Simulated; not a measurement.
# How the lattice of LiBr takes up heat

A single layer of LiBr with a square cell, 2.9 Å from its lowest to its highest nuclei; a = 3.713 Å in the plane. The phonons behind the curve were computed with PBEsol from force constants that density-functional perturbation theory gave on 4 × 4 × 1 wavevectors (a plane-wave cutoff of 420 eV and 8 × 8 × 1 k-points).

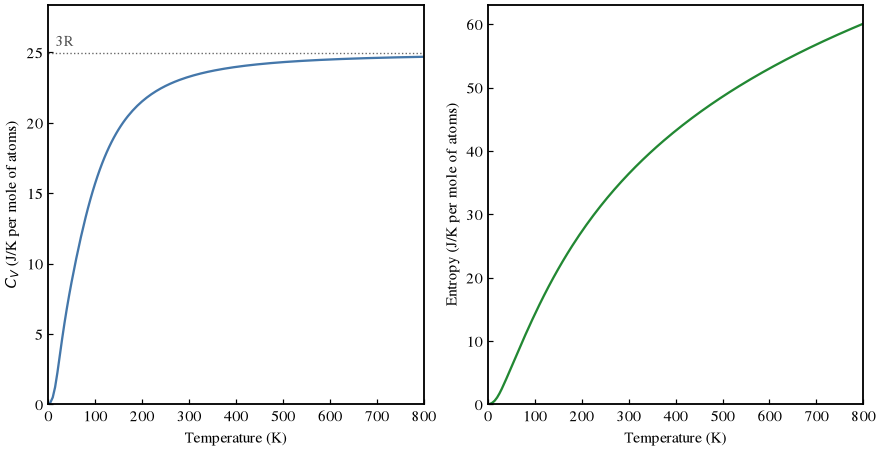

At 300 K the heat capacity is 23.3 J/K per mole of atoms, 93 % of the classical 3R = 24.9. It passes half of the classical value at 74 K. The highest phonon frequency is 375 cm⁻¹, which corresponds to 540 K: far below that temperature the stiffest modes are hardly excited. The vibrational entropy at 300 K is 36.4 J/K per mole of atoms. The calculation is harmonic and at constant volume, so a measured heat capacity at constant pressure lies somewhat higher at high temperature.

The run (DFPT phonons, PBEsol, LiBr, 4 atoms, k-mesh 8×8×1, cutoff 420 eV, q-mesh 4×4×1) took 5.6 min on 4 threads of Arm Neoverse V1, shared host.
